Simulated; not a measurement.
# Ge (Fd-3m, 2 atoms in the cell): modes against uniaxial strain along [001]

Aim: how do the optical modes of Ge (Fd-3m, 2 atoms in the cell) shift and split under this strain?

Calculated with an electronic-structure code; DFT PBEsol, scalar-relativistic, plane waves, PAW; PAW set soft_1.

## (1) The starting structure

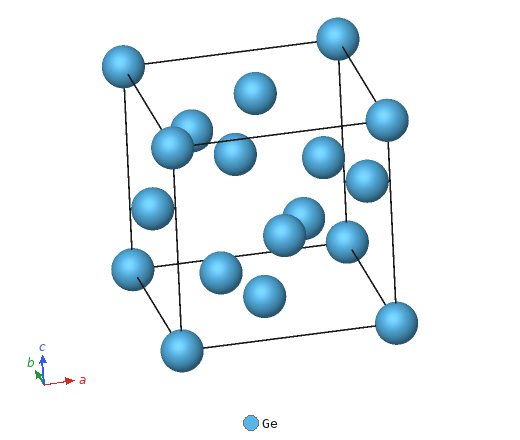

The starting structure, seen from a free direction (germanium blue). This picture shows the conventional cell, with its axes. Some periodic images of atoms are drawn too.

## (2) Bringing the structure to rest

The cell and atoms are relaxed, since residual forces and stress would shift the frequencies.

Contents of input.yaml:

```yaml
crystal:
  lattice:
    - [0.0, 2.82891, 2.82891]
    - [2.82891, 0.0, 2.82891]
    - [2.82891, 2.82891, 0.0]
  atoms:
    - { symbol: Ge, position: [0.5, 0.5, 0.5] }
    - { symbol: Ge, position: [0.75, 0.75, 0.75] }
kpoints:
  mp_grid: { grid: [14, 14, 14] }
hamiltonian:
  xc: pbesol
  pseudopotentials: { kind: paw, paw: { folder: soft_1 }, xc_functional: pbe }
scf:
  occupations: { method: gaussian, width: 0.1 }
output:
  forces: true
  stress: true
  eigenvalues: true
  write_density: true
  write_potential: true
  elf: true
  volumetric_format: npy
relax:
  adjacent_minimum: "off"
  f_tol: 0.005
  max_steps: 80
  cell: { stress_tol: 0.05 }
```

The run is started by

```
dft run input.yaml --threads 4 --pin off --max-ram 10240MiB --backend cpu --events-out ev --progress --plain --runs-dir out
```

Numbers of over 12 decimals in the logs are rounded to 6 here.

What it wrote:

```text
Engine: dft, aarch64-unknown-linux-gnu
Pseudopotentials: kind: paw
Pseudopotential: Ge, paw, valence charge 14, recommended cutoff 420 eV (normal), soft_1/Ge.paw
Functional definition: PBEsol
  exchange = pbesol_x
  correlation = pbesol_c
Crystal: 2 atoms, lattice volume = 45.278 Å³
Basis set: ecut = 420 eV, 893 PW (Γ), exchange–correlation on 54×54×54 points (8 copies of the dense FFT grid, shifted against one another)
Bands: 18, of which v1, the nominal top of the filled ones, is band 14 counted from 1 (13 counted from 0)
Symmetry: 48 space group operations
Space group: Fd-3m (ITA 227), of the structure as read, at distance tolerance 3.6e-5 Å
k-points: 104 of 2744
Non-local potential: Ge, projectors of the file, l = 0: 2, l = 1: 2, l = 2: 3, l = 3: 1
PAW form: soft (Blöchl's): semilocal exchange-correlation on the pseudo side does not see the compensation charge
PAW frozen core: Ge, regenerated for the run's functional, and the local potential with it (the file was generated under x = pbe(κ = 0.804, μ = 0.219515), c = pbe(β = 0.066725))
PAW one-centre angular grid: Ge, 590 points (default); XC on 64 Gauss nodes
Initial density: superposition of atomic densities (chi_scale 0.1, normalization cell)
Initial wavefunctions: pseudopotential atomic-orbital guess
Functional: x = pbesol(κ = 0.804, μ = 0.123457), c = pbesol(β = 0.046)
SCF iter   1: F=—  HF=-8507.077289 eV  |F-HF|=—  |Δ(HF+E_count)|=         —  Δρ=3.54e-2  dr2=4.51e-1  ethr=3.10e-3  ⟨swp⟩=5.6  Hψ=8819  notcnv=0
preconditioner: auto → none  [insulator: Δε(μ)=0.207 eV  Ē_g=23.286 eV  σ=0.100 eV  W_gap=0.74  n_scr=14 (ndim 8)  ℏωp=29.2 eV  f_vac=0.000  D(μ)=0.02/eV (n_scr^D=0)  ε∞_Penn≈2.6]
SCF iter   2: F=—  HF=-8507.012554 eV  |F-HF|=—  |Δ(HF+E_count)|=   6.47e-2  Δρ=1.68e-2  dr2=8.41e-2  ethr=1.61e-3  ⟨swp⟩=2.0  Hψ=3072  notcnv=0
SCF iter   3: F=—  HF=-8507.006159 eV  |F-HF|=—  |Δ(HF+E_count)|=   6.40e-3  Δρ=1.65e-3  dr2=3.18e-4  ethr=3.00e-4  ⟨swp⟩=2.5  Hψ=2685  notcnv=0
SCF iter   4: F=—  HF=-8507.006325 eV  |F-HF|=—  |Δ(HF+E_count)|=   1.67e-4  Δρ=2.63e-4  dr2=2.11e-5  ethr=1.14e-6  ⟨swp⟩=2.0  Hψ=3141  notcnv=0
SCF iter   5: F=—  HF=-8507.006278 eV  |F-HF|=—  |Δ(HF+E_count)|=   4.75e-5  Δρ=8.26e-5  dr2=2.35e-6  ethr=7.55e-8  ⟨swp⟩=2.0  Hψ=3331  notcnv=0
SCF iter   6: F=—  HF=-8507.006275 eV  |F-HF|=—  |Δ(HF+E_count)|=   2.32e-6  Δρ=2.21e-5  dr2=1.45e-7  ethr=8.38e-9  ⟨swp⟩=2.0  Hψ=3329  notcnv=0
SCF iter   7: F=-8507.006275 eV  HF=-8507.006275 eV  |F-HF|=2.10e-9  |Δ(HF+E_count)|=   1.16e-7  Δρ=2.16e-6  dr2=1.25e-9  ethr=3.57e-10  ⟨swp⟩=7.5  Hψ=11762  notcnv=0
SCF 1 converged in 7 iterations: F = -8507.006275 eV  dr2 = 1.25e-9
  greatest PAW one-centre occupation: 0.998 electrons in one spin orbital (limit 2), on the Ge atom at site 1 (counted from 0), in its partial waves of l = 2
relax step   1: F+E_penalty+E_count = -8507.00627520 eV  Δ(F+E_penalty+E_count) = +0.000e0 eV  max|allowed force component| = 9.252e-18 eV/Å  Δτ_max = 0.0000 Å  P = +0.652 GPa  Ω = 45.278 Å³  (7 SCF iters, dr2 threshold 1.00e-7 eV, accepted)
Crystal: 2 atoms, lattice volume = 45.628 Å³
Initial density: handed on by an earlier stage of this run
Initial wavefunctions: those handed on with the density
iter 1 solved again at ethr=2.68e-7 eV; its pass at ethr=3.10e-3 eV (dr2=7.50e-5 eV) is discarded
SCF iter   1: F=—  HF=-8507.007062 eV  |F-HF|=—  |Δ(HF+E_count)|=         —  Δρ=3.58e-4  dr2=6.59e-5  ethr=2.68e-7  ⟨swp⟩=2.0  Hψ=10470  notcnv=0
preconditioner: auto → Kerker (q_TF=auto, 2.515 Å⁻¹)  [metal: Δε(μ)=0.094 eV  Ē_g=23.385 eV  σ=0.100 eV  W_gap=0.46  n_scr=14 (ndim 8)  ℏωp=29.1 eV  f_vac=0.064  D(μ)=0.05/eV (n_scr^D=0)]
SCF iter   2: F=—  HF=-8507.007060 eV  |F-HF|=—  |Δ(HF+E_count)|=   2.09e-6  Δρ=2.41e-4  dr2=3.57e-5  ethr=2.36e-7  ⟨swp⟩=1.0  Hψ=1872  notcnv=0
SCF iter   3: F=—  HF=-8507.007058 eV  |F-HF|=—  |Δ(HF+E_count)|=   2.44e-6  Δρ=6.03e-5  dr2=3.37e-6  ethr=1.28e-7  ⟨swp⟩=2.0  Hψ=2276  notcnv=0
SCF iter   4: F=—  HF=-8507.007058 eV  |F-HF|=—  |Δ(HF+E_count)|=   2.69e-8  Δρ=3.95e-5  dr2=7.97e-7  ethr=1.20e-8  ⟨swp⟩=2.0  Hψ=3329  notcnv=0
SCF iter   5: F=-8507.007058 eV  HF=-8507.007058 eV  |F-HF|=2.98e-8  |Δ(HF+E_count)|=   6.53e-7  Δρ=6.19e-6  dr2=1.83e-8  ethr=7.14e-10  ⟨swp⟩=9.0  Hψ=13669  notcnv=0
SCF 2 converged in 5 iterations: F = -8507.007058 eV  dr2 = 1.83e-8
relax step   2: F+E_penalty+E_count = -8507.00705822 eV  Δ(F+E_penalty+E_count) = -7.830e-4 eV  max|allowed force component| = 7.806e-18 eV/Å  Δτ_max = 0.0000 Å  P = +0.122 GPa  Ω = 45.628 Å³  energy of the carried Pulay correction = -5.926e-5 eV  (5 SCF iters, dr2 threshold 2.00e-7 eV, accepted)
Crystal: 2 atoms, lattice volume = 45.709 Å³
iter 1 solved again at ethr=1.54e-8 eV; its pass at ethr=3.10e-3 eV (dr2=4.31e-6 eV) is discarded
SCF iter   1: F=—  HF=-8507.007076 eV  |F-HF|=—  |Δ(HF+E_count)|=         —  Δρ=8.32e-5  dr2=3.83e-6  ethr=1.54e-8  ⟨swp⟩=2.0  Hψ=10463  notcnv=0
preconditioner: auto → Kerker (q_TF=auto, 2.514 Å⁻¹)  [metal: Δε(μ)=0.089 eV  Ē_g=23.379 eV  σ=0.100 eV  W_gap=0.44  n_scr=14 (ndim 8)  ℏωp=29.1 eV  f_vac=0.063  D(μ)=0.05/eV (n_scr^D=0)]
SCF iter   2: F=—  HF=-8507.007076 eV  |F-HF|=—  |Δ(HF+E_count)|=   3.02e-7  Δρ=5.69e-5  dr2=2.12e-6  ethr=1.37e-8  ⟨swp⟩=1.0  Hψ=1872  notcnv=0
SCF iter   3: F=—  HF=-8507.007076 eV  |F-HF|=—  |Δ(HF+E_count)|=   2.57e-8  Δρ=1.46e-5  dr2=1.42e-7  ethr=7.57e-9  ⟨swp⟩=2.1  Hψ=2283  notcnv=0
SCF iter   4: F=—  HF=-8507.007076 eV  |F-HF|=—  |Δ(HF+E_count)|=   7.58e-9  Δρ=9.26e-6  dr2=4.21e-8  ethr=1.33e-10  ⟨swp⟩=7.2  Hψ=11245  notcnv=0
SCF iter   5: F=-8507.007076 eV  HF=-8507.007076 eV  |F-HF|=2.85e-9  |Δ(HF+E_count)|=   3.37e-8  Δρ=2.29e-6  dr2=3.11e-9  ethr=1.33e-10  ⟨swp⟩=7.9  Hψ=11030  notcnv=0
SCF 3 converged in 5 iterations: F = -8507.007076 eV  dr2 = 3.11e-9
relax step   3: F+E_penalty+E_count = -8507.00707602 eV  Δ(F+E_penalty+E_count) = -1.780e-5 eV  max|allowed force component| = 4.626e-17 eV/Å  Δτ_max = 0.0000 Å  P = +0.002 GPa  Ω = 45.709 Å³  energy of the carried Pulay correction = -7.294e-5 eV  (5 SCF iters, dr2 threshold 3.72e-8 eV, accepted)
Initial wavefunctions: pseudopotential atomic-orbital guess (no wavefunctions were taken with the density)
iter 1 solved again at ethr=1.73e-7 eV; its pass at ethr=3.10e-3 eV (dr2=4.85e-5 eV) is discarded
SCF iter   1: F=—  HF=-8507.007153 eV  |F-HF|=—  |Δ(HF+E_count)|=         —  Δρ=7.25e-6  dr2=5.75e-9  ethr=1.73e-7  ⟨swp⟩=2.5  Hψ=12991  notcnv=0
eigensolver tolerance schedule: the retry pair's looser diagonalisation over-reported the residual by 8437.09 of it (diagonalisation noise at 0.89 of the residual, at the tolerance the schedule requests for it); recorded, not acted on — ethr = c·dr2/N_el stays at c = 1.0e-1
preconditioner: auto → Kerker (q_TF=auto, 2.514 Å⁻¹)  [metal: Δε(μ)=0.089 eV  Ē_g=23.380 eV  σ=0.100 eV  W_gap=0.44  n_scr=14 (ndim 8)  ℏωp=29.1 eV  f_vac=0.063  D(μ)=0.05/eV (n_scr^D=0)]
SCF iter   2: F=—  HF=-8507.007151 eV  |F-HF|=—  |Δ(HF+E_count)|=   2.31e-6  Δρ=5.51e-6  dr2=4.96e-9  ethr=2.05e-11  ⟨swp⟩=3.2  Hψ=4472  notcnv=0
SCF iter   3: F=—  HF=-8507.007151 eV  |F-HF|=—  |Δ(HF+E_count)|=   3.03e-9  Δρ=2.31e-6  dr2=1.20e-9  ethr=1.77e-11  ⟨swp⟩=2.0  Hψ=3245  notcnv=0
SCF iter   4: F=—  HF=-8507.007151 eV  |F-HF|=—  |Δ(HF+E_count)|=  7.95e-10  Δρ=4.75e-7  dr2=1.41e-10  ethr=4.27e-12  ⟨swp⟩=2.5  Hψ=2843  notcnv=0
SCF iter   5: F=—  HF=-8507.007151 eV  |F-HF|=—  |Δ(HF+E_count)|=  1.82e-10  Δρ=1.78e-7  dr2=2.38e-11  ethr=1.00e-12  ⟨swp⟩=2.0  Hψ=2198  notcnv=0
SCF iter   6: F=-8507.007151 eV  HF=-8507.007151 eV  |F-HF|=1.82e-12  |Δ(HF+E_count)|=  2.36e-11  Δρ=4.77e-8  dr2=1.44e-12  ethr=1.00e-12  ⟨swp⟩=5.0  Hψ=7080  notcnv=0
SCF 4 converged in 6 iterations: F = -8507.007151 eV  dr2 = 1.44e-12
relax step   4: F+E_penalty+E_count = -8507.00715097 eV  Δ(F+E_penalty+E_count) = -7.494e-5 eV  max|allowed force component| = 7.864e-17 eV/Å  Δτ_max = 0.0000 Å  P = +0.003 GPa  Ω = 45.709 Å³  stress off target by 2.85e-3 GPa  SCF on the basis re-selected at this cell (its energy is not comparable with the rows above)  (6 SCF iters)
basis re-selected at this cell: Δ(F+E_penalty+E_count) = -7.494e-5 eV, ΔP = +0.001 GPa vs the last step (what re-selecting the basis moved, of the pressure what is left beyond the Pulay correction that the steps carried, after the strain that the cell walked since its last selection, with what the two solves' SCF thresholds leave and, on support functions, any second-order correction that the steps lacked; it is no m [...]
SCF converged after 6 iterations
Free energy (F): -8507.007151 eV
Harris-Foulkes:  -8507.007151 eV  (|F-HF|=1.82e-12)
Internal energy: -8507.006908 eV  (E = F + TS)
E sigma→0 (E₀):  -8507.007029 eV
Entropy (-TS):   -0.000243 eV (-0.122 meV/atom)
Fermi energy:    8.299998 eV
--- Per-component energies (eV) ---
  E_band       = -306.743194
  E_kinetic    = 185.598640
  E_local      = -4517.700087  (includes V_loc(G=0)·N_el)
  E_nonlocal   = 438.715711
  E_hartree    = 2150.059688
  E_xc         = -142.139307
  E_vxc        = -130.257084  (∫ρ·V_xc dr)
  E_paw        = -3944.720225  (= ΣΔE_a)
  E_vpaw       = -583.219901  (= ΣTr[D̂ρ^β])
  E_aug_tail   = 0.000051  (compensation charges beyond the density's cutoff)
  E_ewald      = -2678.657255
  E_core_change = 1.835876  (= ΣΔE_core)
  E_smearing   = -0.000243  (= −TS)
  E_closure    = -0.000000  (closes the sum)
  Σ components = -8507.007151   (vs F -8507.007151, Δ=0.00e0)
--- Forces (eV/Å), atoms counted from 1 ---
  atom   1  Ge    -0.00000000     0.00000000    -0.00000000
  atom   2  Ge     0.00000000    -0.00000000    -0.00000000
  max |Σ_I F_I| component: 9.25e-18 eV/Å
--- Stress (GPa, compression-positive) ---
        0.002854       0.000000       0.000000
        0.000000       0.002854      -0.000000
        0.000000       0.000000       0.002854
  P = ⅓ Tr σ = 0.0029 GPa (0.029 kbar)
--- Band table (eV; the first three rows and the last of 104) ---
  k-point 0: bands = [... 10 lower, -4.4360, 8.1825, 8.2843, 8.2843, 8.2843, 10.8067, 10.8067, 10.8067]
  k-point 1: bands = [... 10 lower, -4.3740, 6.9360, 8.1590, 8.1590, 9.1023, 10.9735, 10.9735, 11.0704]
  k-point 2: bands = [... 10 lower, -4.1898, 5.5512, 7.8730, 7.8730, 9.2156, 11.3550, 11.3550, 11.9688]
  k-point 103: bands = [... 10 lower, -0.4877, -0.4877, 4.4263, 4.4263, 11.8876, 11.8876, 13.5939, 13.5939]
--- Relaxed structure (3 steps of the walk, 3 accepted, 1 SCFs on fresh bases) ---
  F+E_penalty+E_count = -8507.00715097 eV   max|allowed force component| = 7.864e-17 eV/Å   (the final SCF, on the basis selected at the relaxed cell)
  cell:  # Å, volume = 45.7093 Å³
    - [0, 2.837863, 2.837863]
    - [2.837863, 0, 2.837863]
    - [2.837863, 2.837863, 0]
  atoms:
    - { symbol: Ge, position: [0.5, 0.5, 0.5] }
    - { symbol: Ge, position: [0.750000, 0.750000, 0.750000] }
```

Elapsed: 4.3 s, on 4 threads of Arm Neoverse V2, shared host; peak memory 0.39 GiB; 16 s of CPU time.

The steps of the relaxation:

```csv
step,energy less that of the first step (eV),largest force component (eV/Å),pressure (GPa),volume (Å³)
1,0.0000,0.0000,0.65,45.28
2,-0.0008,0.0000,0.12,45.63
3,-0.0008,0.0000,0.00,45.71
4*,-0.0009,0.0000,0.00,45.71
```

Relaxation steps marked * repeat the geometry before them on a plane-wave basis chosen anew for their cell, so energy and pressure can jump there.

The run keeps the 48 symmetry operations that it works with, so distortions that break them were not tested.

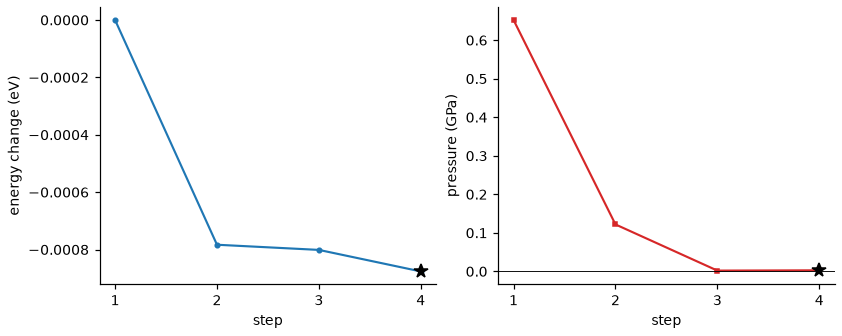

Energy and pressure along the relaxation. Stars mark steps on a basis chosen anew.

```csv
"conventional cell, symmetrised",before,after,change
a (Å),5.658,5.676,+0.3 %
b (Å),5.658,5.676,+0.3 %
c (Å),5.658,5.676,+0.3 %
volume (Å³/atom),22.64,22.85,+1.0 %
```

Final coordinates:

```xyz
2
Lattice="0.0000 2.8379 2.8379 2.8379 0.0000 2.8379 2.8379 2.8379 0.0000" Properties=species:S:1:pos:R:3 pbc="T T T"
Ge    2.8379    2.8379    2.8379
Ge    4.2568    4.2568    4.2568
```

Numbers from this step:

```yaml
pressure: 0.002854 GPa
volume_per_atom: 22.85 Å³
gap_on_the_k_mesh: 0 eV
```

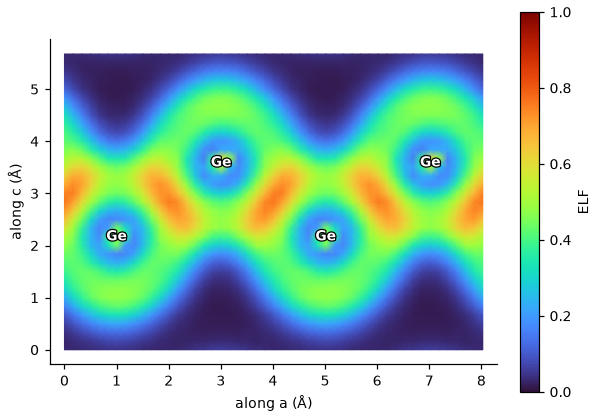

ELF in the ac plane of a cell with a along [110], b along [-110] and c along [001] of the cube at fractional y = 0.000, with atoms of Ge within 0.2 Å of it. It is the smooth field of the valence electrons, not physical close to the nuclei. The map starts off the cell's origin, so that atoms lie inside it.

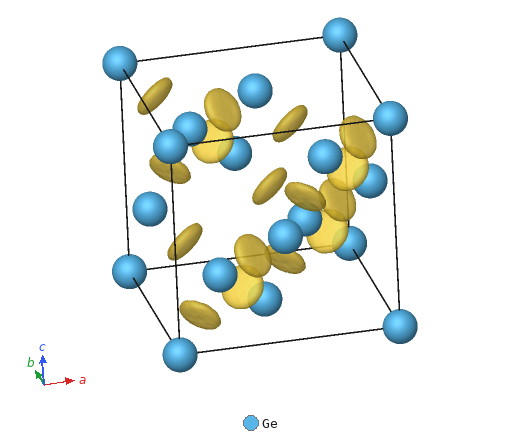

Surface of ELF = 0.68.

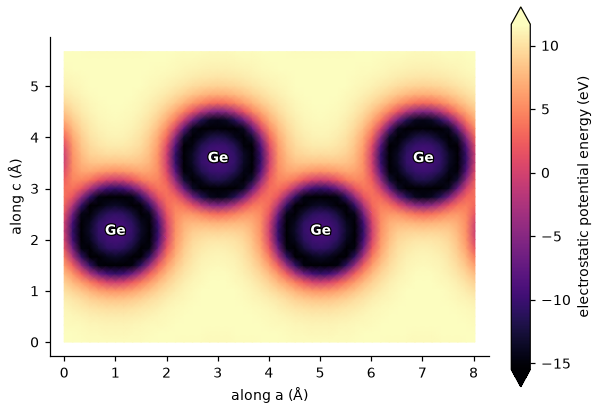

Electrostatic potential energy in the ac plane of a cell with a along [110], b along [-110] and c along [001] of the cube at fractional y = 0.000, with atoms of Ge within 0.2 Å of it. With pseudopotentials it is smooth inside the atoms' cores, unlike the true potential. The map starts off the cell's origin, so that atoms lie inside it.

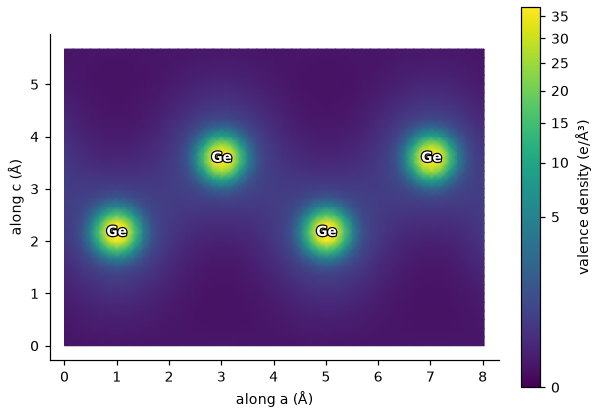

Valence density in the ac plane of a cell with a along [110], b along [-110] and c along [001] of the cube at fractional y = 0.000, with atoms of Ge within 0.2 Å of it. It is the smooth field of the valence electrons, not physical close to the nuclei. The map starts off the cell's origin, so that atoms lie inside it. The colour scale is stretched toward low values.

In this step the volume went from 22.64 to 22.85 Å³/atom.

## (3) Tight relaxation

At this level the gap closes at Γ, and partly filled states there would soften the modes. So, after a tight relaxation on a Γ-centred mesh that is not shown, the volume is relaxed again on 12×12×12 points shifted off Γ, the mesh of all runs that follow.

Contents of input.yaml:

```yaml
crystal:
  lattice:
    - [0.0, 2.8378629744, 2.8378629744]
    - [2.8378629744, 0.0, 2.8378629744]
    - [2.8378629744, 2.8378629744, 0.0]
  atoms:
    - { symbol: Ge, position: [0.5, 0.5, 0.5] }
    - { symbol: Ge, position: [0.75, 0.75, 0.75] }
kpoints:
  mp_grid: { grid: [12, 12, 12], shift: [0.5, 0.5, 0.5] }
hamiltonian:
  xc: pbesol
  pseudopotentials: { kind: paw, paw: { folder: soft_1 }, xc_functional: pbe }
scf:
  occupations: { method: gaussian, width: 0.015 }
output:
  forces: true
  stress: true
  eigenvalues: true
relax:
  adjacent_minimum: "off"
  f_tol: 0.001
  max_steps: 60
  cell: { stress_tol: 0.01, fix: [shape] }
```

What it wrote:

```text
[...]
k-point 181: bands = [... 10 lower, -2.2951, 0.7297, 6.0915, 6.7790, 9.1301, 11.8568, 12.2469, 15.5986]
--- Relaxed structure (2 steps of the walk, 2 accepted, 1 SCFs on fresh bases) ---
[...]
cell:  # Å, volume = 45.7049 Å³
    - [0, 2.837772, 2.837772]
    - [2.837772, 0, 2.837772]
    - [2.837772, 2.837772, 0]
  atoms:
    - { symbol: Ge, position: [0.499972, 0.499972, 0.499972] }
    - { symbol: Ge, position: [0.750028, 0.750028, 0.750028] }
[key lines of the parts left out:]
SCF converged after 6 iterations
Free energy (F): -8507.007654 eV
Fermi energy:    8.314066 eV
P = ⅓ Tr σ = -0.0013 GPa (-0.013 kbar)
```

Elapsed: 5.4 s, on 4 threads; peak memory 0.43 GiB; 20 s of CPU time.

Little changed from the start: no atom moved by 0.005 Å and no cell edge by 0.1 %.

Numbers from this step:

```yaml
pressure: -0.001274 GPa
gap_on_the_k_mesh: 0.1483 eV
```

The largest force component left is 0.070 meV/Å and the pressure is -0.001 GPa, within the tolerances set. The cell now holds 22.85 Å³/atom.

(Continued in part 2 of 2.)

[Logs are printed without paths, hosts, clocks, repeated set-up lines and the standing remarks that a program may print on its own settings, such as how far it seeks lower states.]

[Hosts, paths, dates, database ids (printed as entryN), source tags and the programs' standing remarks are cut or masked in the printed files.]
